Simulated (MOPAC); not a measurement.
Frequency calculation of GeH3S (part 1 of 2)

- system: GeH3S, multiplicity 2, SMILES [S][GeH3]
- method: PM7, unrestricted, dispersion built in (MOPAC 23.2.5)

The geometry was optimised with PM7.

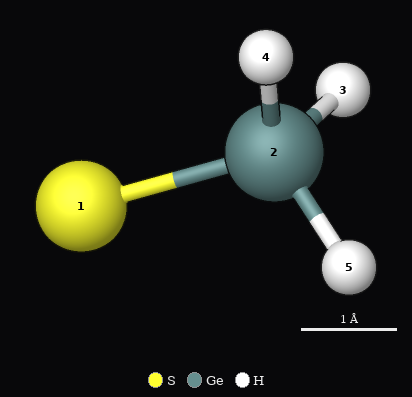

*The structure as given in the input (ball-and-stick view, seen at a tilt; atoms are numbered from 1 in the order of the input). Sticks mark near contacts.*

Results in brief:

- outcome: converged
- heat of formation: 47.39 kcal/mol
- basis functions: 16
- zero-point energy: 0.022239 hartree
- wavenumbers, lowest and highest: 373 and 2198 cm⁻¹
- hardware: 1 thread of Arm Neoverse N1, 98 GiB of memory available, shared host
- wall time: 0.77 s
- peak memory: 0.072 GiB

MOPAC's energies along a path are heats of formation.

Input (mol.mop):
```
PM7 DOUBLET FORCE THERMO THREADS=1 AUX(PRECISION=6)
GeH3S, PM7
[S][GeH3]
S      1.388679 1    -0.314762 1     1.496529 1
Ge    -0.084027 1     0.000879 1    -0.089333 1
H     -0.993049 1     1.170288 1     0.249558 1
H      0.661902 1     0.321334 1    -1.378292 1
H     -0.920103 1    -1.248660 1    -0.306355 1
```

Command:
```bash
mopac mol.mop
```

What the program printed:
```
MOPAC v23.2.5
PM7 CALCULATION RESULTS

 *  PM7        - The PM7 Hamiltonian to be used
 *  DOUBLET    - SPIN STATE DEFINED AS A DOUBLET
 *  FORCE      - FORCE CALCULATION SPECIFIED
 *  THREADS=1  - MULTI-THREADING NOT USED
 *  AUX        - OUTPUT AUXILIARY INFORMATION
 *  THERMO     - THERMODYNAMIC QUANTITIES TO BE CALCULATED
PM7 DOUBLET FORCE THERMO THREADS=1 AUX(PRECISION=6)
 GeH3S, PM7
 [S][GeH3]
   ATOM   CHEMICAL          X               Y               Z
  NUMBER   SYMBOL      (ANGSTROMS)     (ANGSTROMS)     (ANGSTROMS)

     1       S          1.38867900  *  -0.31476200  *   1.49652900  *
     2      Ge         -0.08402700  *   0.00087900  *  -0.08933300  *
     3       H         -0.99304900  *   1.17028800  *   0.24955800  *
     4       H          0.66190200  *   0.32133400  *  -1.37829200  *
     5       H         -0.92010300  *  -1.24866000  *  -0.30635500  *

          CARTESIAN COORDINATES

    NO.       ATOM           X           Y           Z

     1         S          1.3887     -0.3148      1.4965
     2        Ge         -0.0840      0.0009     -0.0893
     3         H         -0.9930      1.1703      0.2496
     4         H          0.6619      0.3213     -1.3783
     5         H         -0.9201     -1.2487     -0.3064

           Empirical Formula: H3 S Ge  =     5 atoms

      MOLECULAR POINT GROUP   :   Cs

 DOUBLET STATE CALCULATION

          UHF CALCULATION, NO. OF ALPHA ELECTRONS =    7
                           NO. OF BETA  ELECTRONS =    6

          HEAT OF FORMATION =      47.386306 KCALS/MOLE

          CARTESIAN COORDINATE DERIVATIVES

   NUMBER  ATOM         X            Y            Z

     1       S      0.010008     0.014591    -0.002266
     2      Ge     -0.020049    -0.040146    -0.011453
     3       H     -0.005366     0.001586    -0.001112
     4       H      0.012324     0.007379     0.007458
     5       H      0.003081     0.016589     0.007373

 DIPOLE           X         Y         Z       TOTAL
 POINT-CHG.     2.405    -0.046     0.100     2.407
 HYBRID        -0.025    -0.000     0.001     0.025
 SUM            2.380    -0.046     0.101     2.382

          GRADIENT NORM =   0.05565

          MOLECULAR WEIGHT =  107.67

          ROTATIONAL CONSTANTS IN CM(-1)

          A =    2.72864118   B =    0.14839985   C =    0.14835209

           PRINCIPAL MOMENTS OF INERTIA IN UNITS OF 10**(-40)*GRAM-CM**2

          A =       10.2589   B =      188.6306   C =      188.6913

          ORIENTATION OF MOLECULE IN FORCE CALCULATION

    NO.       ATOM         X         Y         Z

     1          S      -1.5504    0.0002   -0.0005
     2         Ge       0.6367    0.0002   -0.0005
     3          H       1.1718    1.4223   -0.0005
     4          H       1.1153   -0.7003    1.2646
     5          H       1.1767   -0.7478   -1.2073

    FIRST DERIVATIVES WILL BE USED IN THE CALCULATION OF SECOND DERIVATIVES

          ESTIMATED TIME TO COMPLETE CALCULATION =        0.23 SECONDS

    FOR POINT-GROUP Cs   THERE ARE   2 UNIQUE SYMMETRY FUNCTIONS.

 STEP:   1 TIME =     0.01 SECS, INTEGRAL =      0.01 TIME LEFT: 172799.98
 STEP:   2 TIME =     0.05 SECS, INTEGRAL =      0.06 TIME LEFT: 172799.93
 STEP:   3 TIME =     0.01 SECS, INTEGRAL =      0.07 TIME LEFT: 172799.92
 STEP:   4 TIME =     0.01 SECS, INTEGRAL =      0.08 TIME LEFT: 172799.91
 STEP:   5 TIME =     0.38 SECS, INTEGRAL =      0.46 TIME LEFT: 172799.53
 STEP:   6 TIME =     0.23 SECS, INTEGRAL =      0.70 TIME LEFT: 172799.30
 STEP:   7 TIME =     0.01 SECS, INTEGRAL =      0.70 TIME LEFT: 172799.29
 STEP:   8 TIME =     0.00 SECS, INTEGRAL =      0.70 TIME LEFT: 172799.29
 STEP:   9 TIME =     0.01 SECS, INTEGRAL =      0.71 TIME LEFT: 172799.28
 STEP:  10 TIME =     0.01 SECS, INTEGRAL =      0.72 TIME LEFT: 172799.27
 STEP:  11 TIME =     0.01 SECS, INTEGRAL =      0.73 TIME LEFT: 172799.27
 STEP:  12 TIME =     0.01 SECS, INTEGRAL =      0.73 TIME LEFT: 172799.26
 STEP:  13                       INTEGRAL =      0.73 TIME LEFT: 172799.26
 STEP:  14                       INTEGRAL =      0.73 TIME LEFT: 172799.26
 STEP:  15                       INTEGRAL =      0.73 TIME LEFT: 172799.26

(To convert to Hartree/Bohr^2, multiply by (10^(-21) x N x a0^2)/(4.184 x 627.51) =  0.0642)

           FORCE MATRIX IN MILLIDYNES/ANGSTROM

                  S  1      Ge  2       H  3       H  4       H  5
 ------------------------------------------------------------------
     S    1   2.177700
    Ge    2   1.483025   4.554274
     H    3   0.305833   1.932786   2.449298
     H    4   0.292708   1.894471   0.306326   2.411722
     H    5   0.306610   1.935608   0.305935   0.306247   2.449298

          HEAT OF FORMATION =      47.386306 KCALS/MOLE

          ZERO POINT ENERGY      13.955 KCAL/MOL

           NORMAL COORDINATE ANALYSIS (Total motion = 1 Angstrom)

   Root No.       1         2         3         4         5         6         7         8

                 1 A'      2 A'      1 A"      3 A'      2 A"      4 A'      5 A'      3 A"

                 372.6     435.2     487.9     755.6     762.3     843.3    1940.1    1966.8

           1    0.3390    0.0079   -0.0001   -0.0183   -0.0011    0.0047   -0.0002    0.0000
           2   -0.0032    0.0082   -0.0143   -0.0001   -0.0018    0.0001    0.0002   -0.0009
           3    0.0054   -0.0144   -0.0082    0.0003   -0.0008   -0.0008   -0.0007   -0.0002
           4   -0.1555   -0.0043    0.0000   -0.0043   -0.0003    0.0021    0.0001    0.0000
           5    0.0032   -0.0072    0.0126    0.0020   -0.0060    0.0047    0.0047   -0.0074
           6   -0.0052    0.0120    0.0076   -0.0023   -0.0042   -0.0072   -0.0072   -0.0049
           7    0.2142   -0.1906    0.3498    0.2674    0.1900   -0.1956   -0.0874    0.1692
           8   -0.0897    0.0818   -0.1417   -0.0965   -0.0473    0.0424   -0.2173    0.4305
           9    0.0774   -0.1370   -0.1034    0.1039    0.2248    0.4009   -0.0462   -0.0065
          10   -0.0133    0.4414    0.0002    0.3307    0.0219    0.0852    0.1708    0.0002
          11   -0.0110    0.0840   -0.1587    0.0208    0.3659    0.0004   -0.2585   -0.0496
          12    0.0099   -0.1342   -0.1007   -0.0912    0.2241    0.0021    0.4131   -0.0317
          13    0.2115   -0.1914   -0.3481    0.2902   -0.1553   -0.1943   -0.0858   -0.1719
          14   -0.0281    0.0892   -0.1541   -0.0644    0.1733   -0.3854    0.1318    0.1826
          15    0.1112   -0.1330   -0.0826    0.1438   -0.1217    0.1376    0.1753    0.3960

   Root No.       9

                 6 A'

                2197.8

           1   -0.0024
           2    0.0000
           3   -0.0001
           4   -0.0030
           5   -0.0003
           6    0.0004
           7    0.1073
           8    0.3275
           9   -0.0082
          10    0.0829
          11   -0.1449
          12    0.2618
          13    0.1054
          14   -0.1628
          15   -0.2784

           MASS-WEIGHTED COORDINATE ANALYSIS (NORMAL COORDINATES)

   Root No.       1         2         3         4         5         6         7         8

                 1 A'      2 A'      1 A"      3 A'      2 A"      4 A'      5 A'      3 A"

                 372.6     435.2     487.9     755.6     762.3     843.3    1940.1    1966.8

           1    0.8139    0.0736   -0.0014   -0.1788   -0.0110    0.0412   -0.0016    0.0002
           2   -0.0077    0.0759   -0.1333   -0.0011   -0.0176    0.0009    0.0014   -0.0078
           3    0.0131   -0.1331   -0.0763    0.0030   -0.0074   -0.0066   -0.0068   -0.0015
           4   -0.5616   -0.0604    0.0006   -0.0630   -0.0040    0.0280    0.0015    0.0003
           5    0.0116   -0.0998    0.1773    0.0294   -0.0868    0.0617    0.0644   -0.0946
           6   -0.0186    0.1668    0.1067   -0.0341   -0.0606   -0.0940   -0.0985   -0.0623
           7    0.0912   -0.3134    0.5795    0.4645    0.3229   -0.3020   -0.1409    0.2542
           8   -0.0382    0.1345   -0.2347   -0.1676   -0.0803    0.0654   -0.3505    0.6469
           9    0.0330   -0.2252   -0.1713    0.1806    0.3819    0.6188   -0.0745   -0.0097
          10   -0.0057    0.7257    0.0003    0.5745    0.0372    0.1316    0.2755    0.0003
          11   -0.0047    0.1382   -0.2629    0.0362    0.6216    0.0006   -0.4169   -0.0746
          12    0.0042   -0.2206   -0.1668   -0.1585    0.3807    0.0033    0.6662   -0.0476
          13    0.0900   -0.3146   -0.5767    0.5041   -0.2639   -0.2999   -0.1384   -0.2584
          14   -0.0119    0.1466   -0.2553   -0.1120    0.2944   -0.5950    0.2126    0.2744
          15    0.0473   -0.2187   -0.1368    0.2499   -0.2068    0.2125    0.2827    0.5950

   Root No.       9

                 6 A'

                2197.8

           1   -0.0234
           2    0.0003
           3   -0.0010
           4   -0.0449
           5   -0.0043
           6    0.0058
           7    0.1864
           8    0.5690
           9   -0.0143
          10    0.1441
          11   -0.2518
          12    0.4549
          13    0.1831
          14   -0.2829
          15   -0.4838

          DESCRIPTION OF VIBRATIONS

 VIBRATION          1    1A'         ATOM PAIR     ENERGY CONTRIBUTION    RADIAL
 FREQUENCY           372.58         S 1 -- Ge2         +68.1% (101.0%)     99.9%
 TRANSITION DIPOLE   0.4329         Ge2 -- H 3         +11.6% ( 41.6%)      7.8%
 TRAVEL (Ang.)       0.0921         Ge2 -- H 5         +11.5% ( 41.5%)      8.5%
 REDUCED MASS       21.3231         Ge2 -- H 4          +8.8% ( 36.4%)     13.1%
 EFFECTIVE MASS     43.1619
 FORCE CONSTANT      1.7440

 VIBRATION          2    2A'         ATOM PAIR     ENERGY CONTRIBUTION    RADIAL
 FREQUENCY           435.22         Ge2 -- H 4         +58.8% (103.7%)      4.1%
 TRANSITION DIPOLE   0.1828         Ge2 -- H 5         +20.1% ( 60.6%)      3.3%
 TRAVEL (Ang.)       0.5241         Ge2 -- H 3         +20.0% ( 60.4%)      6.2%
 REDUCED MASS        0.5641         S 1 -- Ge2          +1.2% ( 14.6%)     12.9%
 EFFECTIVE MASS      2.7839
 FORCE CONSTANT      0.0630

 VIBRATION          3    1A"         ATOM PAIR     ENERGY CONTRIBUTION    RADIAL
 FREQUENCY           487.95         Ge2 -- H 3         +45.3% ( 87.5%)      5.7%
 TRANSITION DIPOLE   0.2249         Ge2 -- H 5         +44.9% ( 87.2%)      7.0%
 TRAVEL (Ang.)       0.5189         Ge2 -- H 4          +9.1% ( 39.2%)      0.2%
 REDUCED MASS        0.5132         S 1 -- Ge2          +0.7% ( 11.0%)      0.0%
 EFFECTIVE MASS      2.3165
 FORCE CONSTANT      0.0720

 VIBRATION          4    3A'         ATOM PAIR     ENERGY CONTRIBUTION    RADIAL
 FREQUENCY           755.58         Ge2 -- H 5         +35.2% ( 47.3%)      0.5%
 TRANSITION DIPOLE   0.2937         Ge2 -- H 4         +34.5% ( 46.8%)      2.1%
 TRAVEL (Ang.)       0.5052         Ge2 -- H 3         +29.5% ( 43.3%)      0.0%
 REDUCED MASS        0.3497         S 1 -- Ge2          +0.8% (  7.1%)     85.3%
 EFFECTIVE MASS      1.4980
 FORCE CONSTANT      0.1176

 VIBRATION          5    2A"         ATOM PAIR     ENERGY CONTRIBUTION    RADIAL
 FREQUENCY           762.32         Ge2 -- H 4         +45.5% ( 54.9%)      0.4%
 TRANSITION DIPOLE   0.3962         Ge2 -- H 3         +30.1% ( 44.7%)      4.9%
 TRAVEL (Ang.)       0.4694         Ge2 -- H 5         +24.2% ( 40.0%)     11.5%
 REDUCED MASS        0.4014         S 1 -- Ge2          +0.2% (  3.5%)      0.6%
 EFFECTIVE MASS      1.2646
 FORCE CONSTANT      0.1374

 VIBRATION          6    4A'         ATOM PAIR     ENERGY CONTRIBUTION    RADIAL
 FREQUENCY           843.28         Ge2 -- H 5         +48.8% ( 58.7%)      0.2%
 TRANSITION DIPOLE   0.3823         Ge2 -- H 3         +47.7% ( 58.0%)      2.1%
 TRAVEL (Ang.)       0.4059         Ge2 -- H 4          +3.3% ( 15.3%)     83.6%
 REDUCED MASS        0.4853         S 1 -- Ge2          +0.2% (  3.6%)      1.5%
 EFFECTIVE MASS      1.2347
 FORCE CONSTANT      0.2033

 VIBRATION          7    5A'         ATOM PAIR     ENERGY CONTRIBUTION    RADIAL
 FREQUENCY          1940.15         Ge2 -- H 4         +70.2% ( 87.1%)     99.7%
 TRANSITION DIPOLE   1.1218         Ge2 -- H 3         +15.1% ( 40.4%)     99.6%
 TRAVEL (Ang.)       0.2532         Ge2 -- H 5         +14.7% ( 39.8%)     96.9%
 REDUCED MASS        0.5419
 EFFECTIVE MASS      1.2256
 FORCE CONSTANT      1.2019
```
